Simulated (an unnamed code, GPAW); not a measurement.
# 1T-VSeTe monolayer: simulated STM images

What would a tunnelling microscope show on 1T-VSeTe monolayer?

Program: GPAW 26.7.0 and the unnamed code. Level of theory: unnamed-code plane waves; layer without images along its normal, relaxation of atoms and in-plane cell, in the first sound run; inputs show where later runs differ. Results are calculated unless marked as measured.

## (1) Set-up

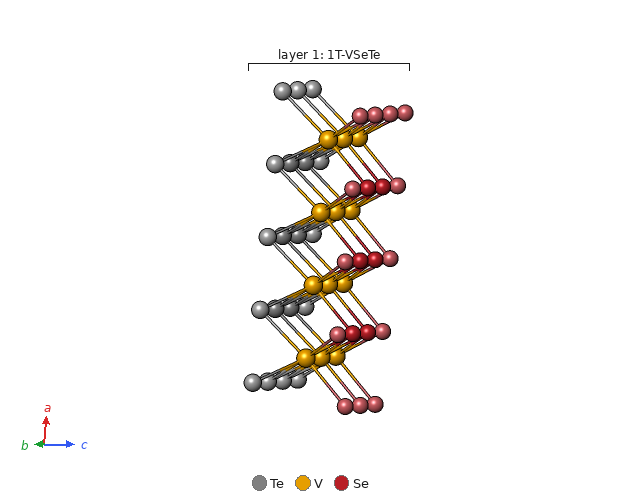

Start, viewed from the side, with the c axis across the page; tellurium grey, vanadium orange, selenium red. 3×2×1 cells are drawn. Some periodic images of atoms are drawn too.

The cell holds 3 atoms: 1 Te, 1 V and 1 Se. Cell: a = 3.465 Å, b = 3.465 Å, c = 21.582 Å, α = 90.0°, β = 90.0°, γ = 120.0°. Vacuum lies along c.

## (2) Relaxing the atoms

Forces are removed first; all later runs use this geometry.

input.yaml reads:

```yaml
crystal:
  lattice:
    - [3.465, 0.0, 0.0]
    - [-1.7325, 3.0007780241, 0.0]
    - [0.0, 0.0, 21.5820456046]
  atoms:
    - { symbol: Te, position: [0.6666666667, 0.3333333333, 0.4170132973] }
    - { symbol: V, position: [0.0, 0.0, 0.506256284], spin: 1.0 }
    - { symbol: Se, position: [0.3333333333, 0.6666666667, 0.5829867027] }
  periodic: [true, true, false]
magnetization:
  spin_polarized: true
kpoints:
  mp_grid: { grid: [9, 9, 1] }
hamiltonian:
  xc: pbe
scf:
  occupations: { method: fermi_dirac, width: 0.05 }
relax:
  f_tol: 0.01
  max_steps: 90
  cell: {}
```

Command:

```
$ dft run input.yaml --threads 4 --pin off --max-ram 8192MiB --backend cpu --events-out ev --progress --plain --runs-dir out
```

Numbers of over 12 decimals in the logs are rounded to 6 here.

The log of the run:

```text
Warning: crystal.periodic: the lattice vector that does not repeat stood 0.000° off the slab's normal, 21.582 Å along it as the deck builds it. The run solves the slab on a vector along the normal, 30.964 Å long, with every atom where it was (on the deck's vector they left 18.00 Å outside them, and the widest stretch free of ions among them is 1.93 Å). A fractional position that the run reports is one of the run's ce [...]
crystal.periodic: the lattice vector that does not repeat stood 0.000° off the slab's normal, 21.582 Å along it as the deck builds it. The run solves the slab on a vector along the normal, 30.964 Å long, with every atom where it was (on the deck's vector they left 18.00 Å outside them, and the widest stretch free of ions among them is 1.93 Å). A fractional position that the run reports is one of the run's cell, which [...]
Engine: dft, x86_64-unknown-linux-gnu
Pseudopotentials: kind: paw
Pseudopotential: Te, paw, valence charge 16, recommended cutoff 420 eV (normal), Te.paw
Pseudopotential: V, paw, valence charge 13, recommended cutoff 420 eV (normal), V.paw
Pseudopotential: Se, paw, valence charge 16, recommended cutoff 420 eV (normal), Se.paw
Functional definition: PBE
  parameter kappa = 0.804
  parameter beta = 0.066725
  exchange = pbe_x(kappa = kappa, mu = beta*pi^2/3)
  correlation = pbe_c(beta = beta)
Crystal: 3 atoms, lattice volume = 321.955 Å³
Basis set: ecut = 420 eV, 6253 PW (Γ), exchange–correlation on 48×48×432 points (8 copies of the dense FFT grid, shifted against one another)
Bands: 28, of which v1, the nominal top of the filled ones, is band 23 counted from 1 (22 counted from 0)
Symmetry: 6 space group operations
Space group: P3m1 (ITA 156), of the structure as read, at distance tolerance 6.9e-5 Å
Magnetic group: BNS 156.49 (UNI 1279), of the structure as read, at distance tolerance 6.9e-5 Å
k-points: 12 of 81 (time reversal used)
Non-local potential: Te, projectors of the file, l = 0: 2, l = 1: 2, l = 2: 2, l = 3: 2
Non-local potential: V, projectors of the file, l = 0: 3, l = 1: 2, l = 2: 3, l = 3: 1
Non-local potential: Se, projectors of the file, l = 0: 2, l = 1: 2, l = 2: 3, l = 3: 1
PAW form: soft (Blöchl's): semilocal exchange-correlation on the pseudo side does not see the compensation charge
PAW one-centre angular grid: Te, 590 points (default); XC on 64 Gauss nodes
PAW one-centre angular grid: V, 590 points (default); XC on 64 Gauss nodes
PAW one-centre angular grid: Se, 590 points (default); XC on 64 Gauss nodes
Initial density: superposition of atomic densities (neutral atoms: chi_scale 0, normalization atom)
Starting moments: Σ|m| = 1 μB on 1 of 3 sites
Initial wavefunctions: pseudopotential atomic-orbital guess
Functional: x = pbe(κ = 0.804, μ = 0.219515), c = pbe(β = 0.066725)
SCF iter   1: F=—  HF=-15363.175298 eV  |F-HF|=—  |Δ(HF+E_count)|=         —  Δρ=8.91e-3 (↑8.91e-3 ↓7.64e-3)  dr2=2.45e0  dr2_m=1.87e-2  M=0.817 μB ∫|m|=1.039 μB  β_m=0.30  ethr=3.10e-3  ⟨swp⟩=14.9  Hψ=4535  notcnv=0
Mixer restart at iter 1: flushing history
preconditioner: auto → LDOS  [metal: Δε(μ)=0.041 eV  Ē_g=7.189 eV  σ=0.050 eV  W_gap=0.20  n_scr=18 (ndim 8)  ℏωp=8.5 eV  f_vac=0.751  D(μ)=1.49/eV (n_scr^D=8)]
spin=Collinear: LDOS preconditioning applied to the charge; magnetization (m = ρ↑ − ρ↓) channel mixes plain (no charge-response kernel on spin).
SCF iter   2: F=—  HF=-15362.782108 eV  |F-HF|=—  |Δ(HF+E_count)|=   3.93e-1  Δρ=4.81e-3 (↑4.81e-3 ↓4.75e-3)  dr2=4.20e-1  dr2_m=8.52e-3  M=0.839 μB ∫|m|=1.069 μB  β_m=0.40  ethr=3.10e-3  ⟨swp⟩=3.7  Hψ=1290  notcnv=0
SCF iter   3: F=—  HF=-15362.734218 eV  |F-HF|=—  |Δ(HF+E_count)|=   4.79e-2  Δρ=2.33e-3 (↑1.80e-3 ↓2.33e-3)  dr2=3.35e-2  dr2_m=2.87e-3  M=0.861 μB ∫|m|=1.109 μB  β_m=0.57  ethr=9.33e-4  ⟨swp⟩=3.9  Hψ=1179  notcnv=0
SCF iter   4: F=—  HF=-15362.759740 eV  |F-HF|=—  |Δ(HF+E_count)|=         —  Δρ=1.64e-3 (↑1.64e-3 ↓1.45e-3)  dr2=1.10e-2  dr2_m=6.25e-3  M=0.910 μB ∫|m|=1.237 μB  β_m=0.57  ethr=7.45e-5  ⟨swp⟩=3.7  Hψ=1540  notcnv=0
SCF iter   5: F=—  HF=-15362.762107 eV  |F-HF|=—  |Δ(HF+E_count)|=   2.37e-3  Δρ=1.01e-3 (↑1.01e-3 ↓9.41e-4)  dr2=3.52e-3  dr2_m=2.68e-3  M=0.921 μB ∫|m|=1.277 μB  β_m=0.79  ethr=2.44e-5  ⟨swp⟩=3.2  Hψ=1289  notcnv=0
SCF iter   6: F=—  HF=-15362.763011 eV  |F-HF|=—  |Δ(HF+E_count)|=         —  Δρ=6.76e-4 (↑6.76e-4 ↓4.91e-4)  dr2=6.59e-3  dr2_m=8.52e-4  M=0.930 μB ∫|m|=1.314 μB  β_m=0.79  ethr=7.83e-6  ⟨swp⟩=3.0  Hψ=1215  notcnv=0
SCF iter   7: F=—  HF=-15362.762390 eV  |F-HF|=—  |Δ(HF+E_count)|=         —  Δρ=2.42e-4 (↑2.42e-4 ↓7.35e-5)  dr2=9.54e-4  dr2_m=4.84e-5  M=0.936 μB ∫|m|=1.339 μB  β_m=0.79  ethr=7.83e-6  ⟨swp⟩=2.4  Hψ=1003  notcnv=0
SCF iter   8: F=—  HF=-15362.762335 eV  |F-HF|=—  |Δ(HF+E_count)|=   5.51e-5  Δρ=7.70e-5 (↑7.70e-5 ↓4.15e-5)  dr2=2.43e-4  dr2_m=2.86e-6  M=0.936 μB ∫|m|=1.342 μB  β_m=0.63  ethr=2.12e-6  ⟨swp⟩=2.7  Hψ=1020  notcnv=0
SCF iter   9: F=—  HF=-15362.762323 eV  |F-HF|=—  |Δ(HF+E_count)|=   1.20e-5  Δρ=4.09e-5 (↑4.09e-5 ↓2.74e-5)  dr2=3.14e-5  dr2_m=1.98e-6  M=0.937 μB ∫|m|=1.343 μB  β_m=0.82  ethr=5.41e-7  ⟨swp⟩=2.2  Hψ=858  notcnv=0
SCF iter  10: F=—  HF=-15362.762327 eV  |F-HF|=—  |Δ(HF+E_count)|=   3.86e-6  Δρ=1.36e-5 (↑1.36e-5 ↓1.21e-5)  dr2=2.19e-5  dr2_m=6.08e-8  M=0.937 μB ∫|m|=1.343 μB  β_m=0.67  ethr=6.98e-8  ⟨swp⟩=3.0  Hψ=1034  notcnv=0
SCF iter  11: F=—  HF=-15362.762326 eV  |F-HF|=—  |Δ(HF+E_count)|=   2.22e-7  Δρ=7.55e-6 (↑7.55e-6 ↓5.88e-6)  dr2=6.25e-6  dr2_m=3.96e-8  M=0.937 μB ∫|m|=1.343 μB  β_m=0.83  ethr=4.86e-8  ⟨swp⟩=1.8  Hψ=792  notcnv=0
SCF iter  12: F=—  HF=-15362.762326 eV  |F-HF|=—  |Δ(HF+E_count)|=   1.39e-7  Δρ=4.56e-6 (↑4.56e-6 ↓2.27e-6)  dr2=5.05e-7  dr2_m=2.14e-8  M=0.937 μB ∫|m|=1.343 μB  β_m=0.92  ethr=1.39e-8  ⟨swp⟩=2.3  Hψ=912  notcnv=0
SCF iter  13: F=—  HF=-15362.762326 eV  |F-HF|=—  |Δ(HF+E_count)|=   5.83e-9  Δρ=6.57e-7 (↑6.57e-7 ↓4.46e-7)  dr2=3.91e-9  dr2_m=3.01e-10  M=0.937 μB ∫|m|=1.343 μB  β_m=0.80  ethr=1.12e-9  ⟨swp⟩=3.0  Hψ=1010  notcnv=0
SCF iter  14: F=-15362.762326 eV  HF=-15362.762326 eV  |F-HF|=3.27e-11  |Δ(HF+E_count)|=  8.39e-10  Δρ=2.46e-7 (↑2.46e-7 ↓1.71e-7)  dr2=5.43e-10  dr2_m=3.66e-11  M=0.937 μB ∫|m|=1.343 μB  ethr=8.69e-12  ⟨swp⟩=2.5  Hψ=2553  notcnv=0
SCF 1 converged in 14 iterations: F = -15362.762326 eV  dr2 = 5.43e-10
  greatest PAW one-centre occupation: 1.000 electrons in one spin orbital (limit 2), on the Se atom at site 2 (counted from 0), in its partial waves of l = 2
[...]
SCF iter   3: F=—  HF=-15362.953699 eV  |F-HF|=—  |Δ(HF+E_count)|=         —  Δρ=3.10e-4 (↑2.41e-4 ↓3.10e-4)  dr2=8.38e-4  dr2_m=2.01e-4  M=0.880 μB ∫|m|=1.181 μB  β_m=0.65  ethr=1.86e-6  ⟨swp⟩=3.8  Hψ=1459  notcnv=0
SCF iter   4: F=—  HF=-15362.953683 eV  |F-HF|=—  |Δ(HF+E_count)|=   1.54e-5  Δρ=7.44e-5 (↑7.44e-5 ↓7.08e-5)  dr2=4.99e-5  dr2_m=1.22e-5  M=0.885 μB ∫|m|=1.191 μB  β_m=0.77  ethr=1.86e-6  ⟨swp⟩=2.6  Hψ=880  notcnv=0
SCF iter   5: F=—  HF=-15362.953690 eV  |F-HF|=—  |Δ(HF+E_count)|=   7.19e-6  Δρ=3.32e-5 (↑2.71e-5 ↓3.32e-5)  dr2=2.68e-5  dr2_m=1.61e-6  M=0.887 μB ∫|m|=1.195 μB  β_m=0.65  ethr=1.11e-7  ⟨swp⟩=4.3  Hψ=1442  notcnv=0
SCF iter   6: F=—  HF=-15362.953688 eV  |F-HF|=—  |Δ(HF+E_count)|=   1.91e-6  Δρ=1.31e-5 (↑1.25e-5 ↓1.31e-5)  dr2=4.80e-7  dr2_m=3.61e-7  M=0.887 μB ∫|m|=1.196 μB  β_m=0.70  ethr=5.95e-8  ⟨swp⟩=2.6  Hψ=971  notcnv=0
SCF iter   7: F=—  HF=-15362.953690 eV  |F-HF|=—  |Δ(HF+E_count)|=   1.10e-6  Δρ=5.94e-6 (↑5.94e-6 ↓5.12e-6)  dr2=1.87e-7  dr2_m=7.11e-8  M=0.888 μB ∫|m|=1.197 μB  β_m=0.70  ethr=1.07e-9  ⟨swp⟩=3.7  Hψ=1563  notcnv=0
SCF iter   8: F=-15362.953690 eV  HF=-15362.953690 eV  |F-HF|=1.59e-8  |Δ(HF+E_count)|=   4.38e-7  Δρ=1.20e-6 (↑1.20e-6 ↓1.11e-6)  dr2=7.29e-8  dr2_m=6.49e-10  M=0.888 μB ∫|m|=1.197 μB  ethr=4.15e-10  ⟨swp⟩=3.9  Hψ=2912  notcnv=0
SCF 3 converged in 8 iterations: F = -15362.953690 eV  dr2 = 7.29e-8
relax step   3: F+E_penalty+E_count = -15362.95368998 eV  Δ(F+E_penalty+E_count) = -1.869e-2 eV  max|allowed force component| = 9.085e-2 eV/Å  Δτ_max = 0.0420 Å  P = +0.031 N/m  Ω = 325.043 Å³  energy of the carried Pulay correction = -1.162e-4 eV  fix = [c, alpha, beta]  reactions: c +0.000 N/m  (8 SCF iters, dr2 threshold 3.00e-7 eV, accepted)
[...]
relax step   4: F+E_penalty+E_count = -15362.95427271 eV  Δ(F+E_penalty+E_count) = -5.827e-4 eV  max|allowed force component| = 3.122e-2 eV/Å  Δτ_max = 0.0068 Å  P = +0.070 N/m  Ω = 325.710 Å³  energy of the carried Pulay correction = -1.411e-4 eV  fix = [c, alpha, beta]  reactions: c +0.000 N/m  (6 SCF iters, dr2 threshold 3.00e-7 eV, accepted)
[...]
relax step   5: F+E_penalty+E_count = -15362.95436884 eV  Δ(F+E_penalty+E_count) = -9.612e-5 eV  max|allowed force component| = 2.781e-3 eV/Å  Δτ_max = 0.0034 Å  P = +0.027 N/m  Ω = 326.464 Å³  energy of the carried Pulay correction = -1.693e-4 eV  fix = [c, alpha, beta]  reactions: c +0.000 N/m  (6 SCF iters, dr2 threshold 6.09e-8 eV, accepted)
Initial wavefunctions: pseudopotential atomic-orbital guess (no wavefunctions were taken with the density)
iter 1 solved again at ethr=4.49e-7 eV; its pass at ethr=3.10e-3 eV (dr2=2.02e-4 eV) is discarded
SCF iter   1: F=—  HF=-15362.949913 eV  |F-HF|=—  |Δ(HF+E_count)|=         —  Δρ=6.83e-5 (↑6.83e-5 ↓6.76e-5)  dr2=1.45e-6  dr2_m=1.32e-8  M=0.902 μB ∫|m|=1.220 μB  β_m=0.65  ethr=4.49e-7  ⟨swp⟩=6.0  Hψ=6976  notcnv=0
preconditioner: auto → LDOS  [metal: Δε(μ)=0.073 eV  Ē_g=7.071 eV  σ=0.050 eV  W_gap=0.35  n_scr=14 (ndim 8)  ℏωp=8.5 eV  f_vac=0.766  D(μ)=1.27/eV (n_scr^D=8)]
spin=Collinear: LDOS preconditioning applied to the charge; magnetization (m = ρ↑ − ρ↓) channel mixes plain (no charge-response kernel on spin).
SCF iter   2: F=—  HF=-15362.953517 eV  |F-HF|=—  |Δ(HF+E_count)|=   3.60e-3  Δρ=2.39e-5 (↑2.39e-5 ↓2.37e-5)  dr2=3.63e-7  dr2_m=1.74e-9  M=0.902 μB ∫|m|=1.220 μB  β_m=0.57  ethr=3.22e-9  ⟨swp⟩=4.4  Hψ=1624  notcnv=0
SCF iter   3: F=—  HF=-15362.954235 eV  |F-HF|=—  |Δ(HF+E_count)|=   7.18e-4  Δρ=1.06e-5 (↑1.06e-5 ↓1.04e-5)  dr2=7.00e-8  dr2_m=1.38e-9  M=0.902 μB ∫|m|=1.220 μB  β_m=0.66  ethr=8.06e-10  ⟨swp⟩=3.5  Hψ=1201  notcnv=0
SCF iter   4: F=—  HF=-15362.954538 eV  |F-HF|=—  |Δ(HF+E_count)|=   3.04e-4  Δρ=1.03e-6 (↑1.03e-6 ↓1.01e-6)  dr2=4.61e-9  dr2_m=6.25e-11  M=0.902 μB ∫|m|=1.220 μB  β_m=0.64  ethr=1.55e-10  ⟨swp⟩=3.9  Hψ=1305  notcnv=0
SCF iter   5: F=—  HF=-15362.954548 eV  |F-HF|=—  |Δ(HF+E_count)|=   1.00e-5  Δρ=1.87e-7 (↑1.87e-7 ↓1.61e-7)  dr2=6.46e-10  dr2_m=4.41e-11  M=0.902 μB ∫|m|=1.220 μB  β_m=0.69  ethr=1.02e-11  ⟨swp⟩=3.5  Hψ=1300  notcnv=0
SCF iter   6: F=—  HF=-15362.954554 eV  |F-HF|=—  |Δ(HF+E_count)|=   6.14e-6  Δρ=1.23e-7 (↑1.23e-7 ↓8.23e-8)  dr2=5.05e-10  dr2_m=8.01e-12  M=0.902 μB ∫|m|=1.220 μB  β_m=0.70  ethr=1.44e-12  ⟨swp⟩=5.3  Hψ=1741  notcnv=0
SCF iter   7: F=—  HF=-15362.954554 eV  |F-HF|=—  |Δ(HF+E_count)|=   4.50e-9  Δρ=5.67e-8 (↑5.67e-8 ↓3.94e-8)  dr2=5.75e-11  dr2_m=2.48e-12  M=0.902 μB ∫|m|=1.220 μB  β_m=0.85  ethr=1.12e-12  ⟨swp⟩=2.8  Hψ=922  notcnv=0
SCF iter   8: F=-15362.954554 eV  HF=-15362.954554 eV  |F-HF|=1.36e-9  |Δ(HF+E_count)|=   1.28e-8  Δρ=1.99e-8 (↑1.15e-8 ↓1.99e-8)  dr2=8.44e-12  dr2_m=1.48e-13  M=0.902 μB ∫|m|=1.220 μB  ethr=1.00e-12  ⟨swp⟩=7.4  Hψ=3606  notcnv=0
SCF 6 converged in 8 iterations: F = -15362.954554 eV  dr2 = 8.44e-12
relax step   6: F+E_penalty+E_count = -15362.95455435 eV  Δ(F+E_penalty+E_count) = -1.855e-4 eV  max|allowed force component| = 2.752e-3 eV/Å  Δτ_max = 0.0000 Å  P = +0.029 N/m  Ω = 326.464 Å³  fix = [c, alpha, beta]  reactions: c +0.000 N/m  stress off target by 2.89e-2 N/m on what of the cell is left free  SCF on the basis re-selected at this cell (its energy is not comparable with the rows above)  (8 SCF iters)
basis re-selected at this cell: Δ(F+E_penalty+E_count) = -1.855e-4 eV, ΔP = +0.002 N/m vs the last step (what re-selecting the basis moved, of the pressure what is left beyond the Pulay correction that the steps carried, after the strain that the cell walked since its last selection, with what the two solves' SCF thresholds leave and, on support functions, any second-order correction that the steps lacked; it is no m [...]
SCF converged after 8 iterations
Magnetization: 0.9021 μB (22.9511 up, 22.0489 down)
Absolute magnetization: 1.2195 μB (∫|ρ↑−ρ↓|, with the PAW one-centre terms)
Spin contamination: 0.0479 ħ² per cell (⟨S²⟩ above its minimum at these occupations)
Per-site moments (μB) at R_I (Å): [(-0.066920, 1.123522), (0.875086, 1.025515), (-0.030100, 1.025515)]
Free energy (F): -15362.954554 eV
Harris-Foulkes:  -15362.954554 eV  (|F-HF|=1.36e-9)
Internal energy: -15362.943920 eV  (E = F + TS)
E sigma→0 (E₀):  -15362.949237 eV
Entropy (-TS):   -0.010634 eV (-3.545 meV/atom)
Fermi energy:    -4.749627 eV
--- Per-component energies (eV) ---
  E_band       = -1502.100131
  E_kinetic    = 634.187437
  E_local      = -109680.074883  (includes V_loc(G=0)·N_el)
  E_nonlocal   = -950.579248
  E_hartree    = 54610.472190
  E_xc         = -358.574071
  E_vxc        = -367.142507  (∫ρ·V_xc dr)
  E_paw        = -7686.891797  (= ΣΔE_a)
  E_vpaw       = -359.435293  (= ΣTr[D̂ρ^β])
  E_aug_tail   = -0.000502  (compensation charges beyond the density's cutoff)
  E_ewald      = 48068.516954
  E_smearing   = -0.010634  (= −TS)
  E_closure    = 0.000000  (closes the sum)
  Σ components = -15362.954554   (vs F -15362.954554, Δ=0.00e0)
--- Forces (eV/Å), atoms counted from 1 ---
  atom   1  Te     0.00000000     0.00000000    -0.00275138
  atom   2  V      0.00000000    -0.00000000     0.00066573
  atom   3  Se     0.00000000    -0.00000000     0.00208617
  max |Σ_I F_I| component: 5.12e-7 eV/Å
--- 2D stress c σ (N/m, compression-positive) ---
        0.028949       0.000000      -0.000000
        0.000000       0.028949      -0.000000
       -0.000000      -0.000000       0.000000
  P = ½ c Tr σ = 0.0289 N/m
--- Relaxed structure (5 steps of the walk, 5 accepted, 1 SCFs on fresh bases) ---
  F+E_penalty+E_count = -15362.95455435 eV   max|allowed force component| = 2.752e-3 eV/Å   (the final SCF, on the basis selected at the relaxed cell)
  cell:  # Å, volume = 326.4644 Å³
    - [3.489180, 0, 0]
    - [-1.744590, 3.021719, 0]
    - [0, 0, 30.964091]
  atoms:
    - { symbol: Te, position: [0.666667, 0.333333, 0.294803] }
    - { symbol: V, position: [0, 0, 0.354005] }
    - { symbol: Se, position: [0.333333, 0.666667, 0.401056] }
```

Run time: 31 s. Hardware: 4 threads of Intel Xeon Platinum 8488C (Sapphire Rapids), shared host; peak memory 0.89 GiB; 95 s of CPU time.

The steps of the relaxation:

```
step  energy less that of the first step (eV)  largest force component (eV/Å)  volume (Å³)
   1                                   0.0000                          1.5737       321.96
   2                                  -0.1727                          0.4524       322.79
   3                                  -0.1914                          0.0909       325.04
   4                                  -0.1919                          0.0312       325.71
   5                                  -0.1920                          0.0028       326.46
  6*                                  -0.1922                          0.0028       326.46
```

Relaxation steps marked * repeat the geometry before them on a plane-wave basis chosen anew for their cell, so energy and pressure can jump there.

The run keeps the 6 symmetry operations that it works with, so distortions that break them were not tested.

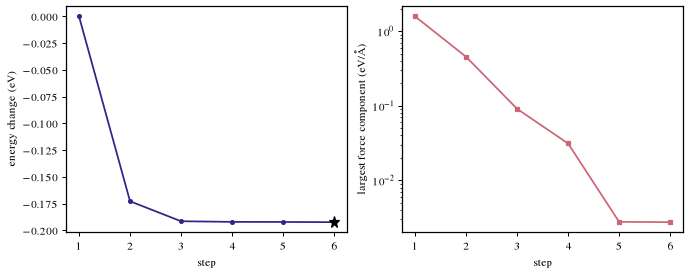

Energy and largest force along the relaxation. Stars mark steps on a basis chosen anew.

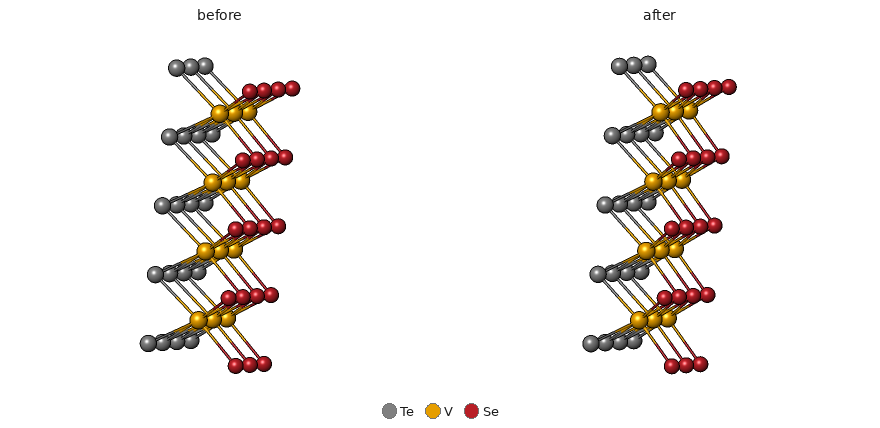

The structure before and after the relaxation, drawn at the same scale.

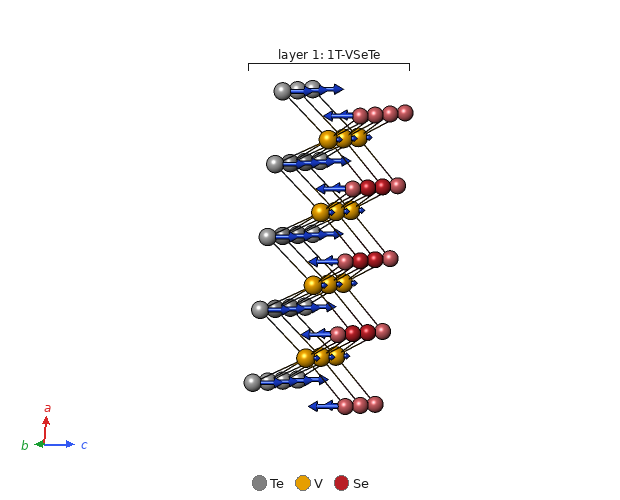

Displacements in the relaxation, exaggerated, measured against the changing cell; the longest in the cell stands for 0.16 Å. 3×2×1 cells are drawn. Some periodic images of atoms are drawn too.

```
cell as run  before  after  change
      a (Å)   3.465  3.489  +0.7 %
      b (Å)   3.465  3.489  +0.7 %
```

The atoms that moved most (Å, along periodic axes as changes of fractional coordinates times the final cell, across vacuum about the mean position):

```
atom     dx     dy      dz  length
 Se3  0.000  0.000  -0.164   0.164
 Te1  0.000  0.000   0.128   0.128
  V2  0.000  0.000   0.035   0.035
```

Final coordinates:

```
Te V Se
1.0
     3.48918    0.00000    0.00000
    -1.74459    3.02172    0.00000
     0.00000    0.00000   30.96409
Te V Se
1 1 1
Direct
  0.66667 0.33333 0.29480
  0.00000 0.00000 0.35400
  0.33333 0.66667 0.40106
```

This step gave:

```yaml
free_energy: -15362.9546 eV
smearing_term_ts: 0.01063 eV
magnetization: 0.9021 μB
absolute_magnetization: 1.220 μB
site_moments: -0.06692, 0.8751, -0.03010 μB
symmetry_operations: 6
```

Site moment by atom:

```
atom  site moment (μB)
 Te1            -0.067
  V2             0.875
 Se3            -0.030
```

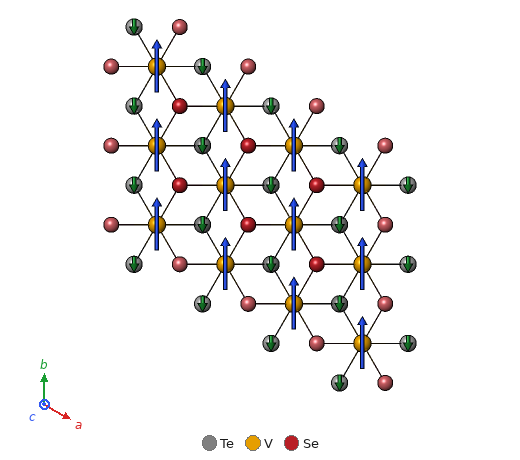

Site moment as arrows, the longest 0.875 μB. Up and down stand for the sign. Arrows give size and sign along the axis of quantisation, drawn up and down the page. Each arrow also spans its atom, so small moments look longer than they are. The two directions have two colours. 3×2×1 cells are drawn. Some periodic images of atoms are drawn too.

The relaxation lowered the energy of the cell by 0.192 eV.

(Part 1 of 3 ends here.)

[Logs are printed without paths, hosts, clocks, repeated set-up lines and the standing remarks that a program may print on its own settings, such as how far it seeks lower states.]

[Hosts, paths, dates, database ids (printed as entryN), source tags and the programs' standing remarks are cut or masked in the printed files.]
